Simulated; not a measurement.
**AlH₃Cl (doublet): inputs that go wrong at distance Al1–H4 along a hydrogen transfer = 1.475 Å**

1 input is run for AlH₃Cl (doublet) as typed; the log has to tell whether the result can be used and what must change.

Computed with an electronic-structure code, Gaussian basis. Level: the settings change from run to run.

### 1 The system

The geometry derives from fragments relaxed apart (PBE0/def2-TZVP) and kept rigid, so it is no stationary point. A hydrogen atom is moved between rigid fragments.

5 atoms, charge 0, spin multiplicity 2.

Atoms are counted from 1 here; the program's logs count them from 0.

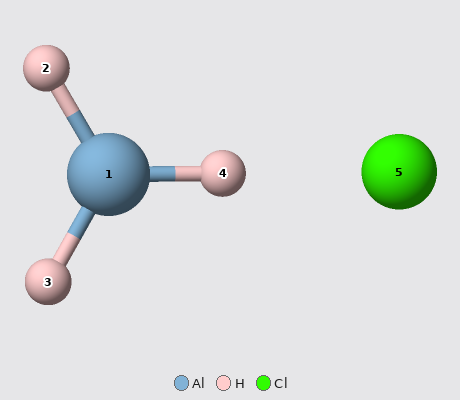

The structure; aluminium light blue, hydrogen pink, chlorine green; atoms are numbered from 1 in the order of the file.

### 2 Try 1

File in.yaml:

```yaml
crystal:
  periodic: [false, false, false]
  atoms:
    - {symbol: Al, position_ang: [-2.036377, 0.000000, 0.000000]}
    - {symbol: H, position_ang: [-2.829301, 1.373384, 0.000000]}
    - {symbol: H, position_ang: [-2.829301, -1.373384, 0.000000]}
    - {symbol: H, position_ang: [-0.561377, 0.000000, 0.000000]}
    - {symbol: Cl, position_ang: [1.726623, 0.000000, 0.000000]}
basis:
  gaussian: {orbitals: aug-cc-pVDZ, fitting: {mean_field: def2-universal-jkfit}}
correlation: {method: sc_nevpt2, electrons: valence, active_space: {window: {electrons: 3, orbitals: 3}}}
magnetization: {spin_polarized: true, initial_magnetization: 1}
```

The run is started by

```
dft run in.yaml --threads 1 --pin off --events-out ev --progress --plain --max-ram 2393MiB
```

What it wrote:

```text
Error: invalid value for `correlation.active_space`: it starts from restricted Hartree–Fock orbitals; set hamiltonian.xc: hf without magnetization.spin_polarized
```

It took 0.03 s on 1 thread of Arm Neoverse N1, shared host.

**Diagnosis.** The run was refused. An active space is asked on unrestricted orbitals. Fix: drop spin_polarized: true.

### 3 How the runs ended

```csv
try,level,ended,cause,time
1,"NEVPT2(3,3)/aug-cc-pVDZ",refused,an active space is asked on unrestricted orbitals,0.03 s
```

1 refused.
